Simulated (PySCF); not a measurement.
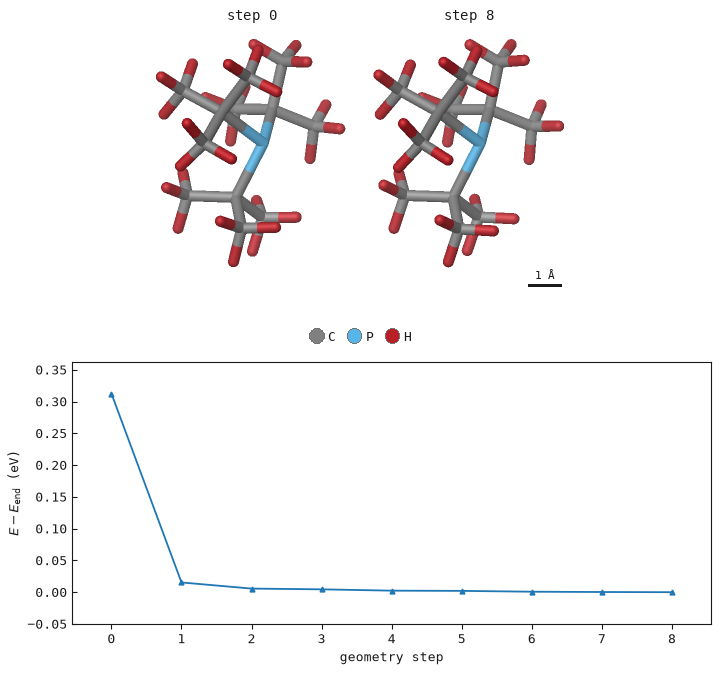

First and last geometry of a relaxation of C12H27P, with the history of the run. Style: stick. Shown from a free direction.

The start comes from GFN2-xTB. Its atoms were then displaced at random by about 0.01 Å.

Method: PBE0-D3(BJ)/def2-SVP geometry optimisation, gas phase (PySCF). 

> What do the curves and the structures tell?

It converged. After 8 geometry steps the energy has fallen by 0.313 eV. An H atom moves most after the best rigid fit: 0.13 Å. Largest moves by element: H 0.13 Å, C 0.04 Å, P 0.01 Å. Some distances before and after: C–H 1.053 → 1.101 Å, C–C 1.565 → 1.533 Å, C–C 1.508 → 1.538 Å, C–H 1.125 → 1.095 Å. Bond angles that change, for instance: H–C–H 113.2° → 108.6°, H–C–H 103.1° → 107.3°, C–C–H 108.5° → 111.8°.

```csv
step,"E − E(0), eV"
0,0.0000
1,-0.2972
2,-0.3069
3,-0.3081
4,-0.3102
5,-0.3105
6,-0.3118
7,-0.3123
8,-0.3126
```

The PBE0-D3(BJ)/def2-SVP geometry optimisation behind this (40 atoms in its input) took 14 min on one thread of Arm Neoverse V1, with a peak memory of 1.8 GiB. The host was shared with other jobs, which can slow a run.
